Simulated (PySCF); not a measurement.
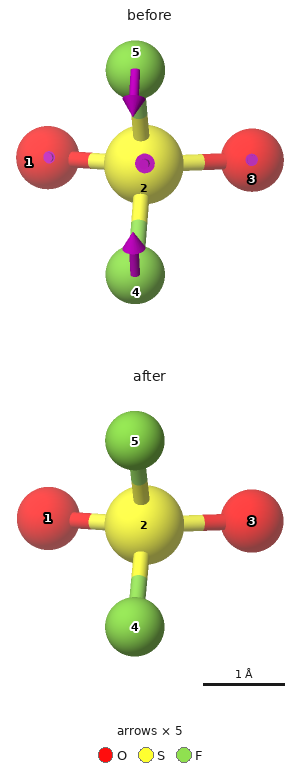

The structure of SO$_{2}$F$_{2}$ before (top) and after (bottom) a relaxation, at one scale. The purple arrows give the displacements, 5 times their true length.

Style: ball-and-stick. Shown face on.

The start comes from MMFF94s.

Theory: PBE0-D3(BJ)/def2-SVP geometry optimisation, gas phase in PySCF 2.14.0, density-fitted response routines. 

Q: What changed between the two?

A: After 4 geometry steps the energy has fallen by 22.7 kJ/mol. The largest moves after the best rigid fit, 0.12 Å, are those of F4 and F5. Largest moves by element: F 0.12 Å, S 0.06 Å, O 0.02 Å. Among the contacts that change: O1–S2 1.447 → 1.424 Å, S2–F4 1.589 → 1.576 Å. Bond angles that change, for instance: F4–S2–F5 106.3° → 94.8°, O1–S2–O3 123.4° → 125.9°. The run took about 8 core-seconds on a shared host.
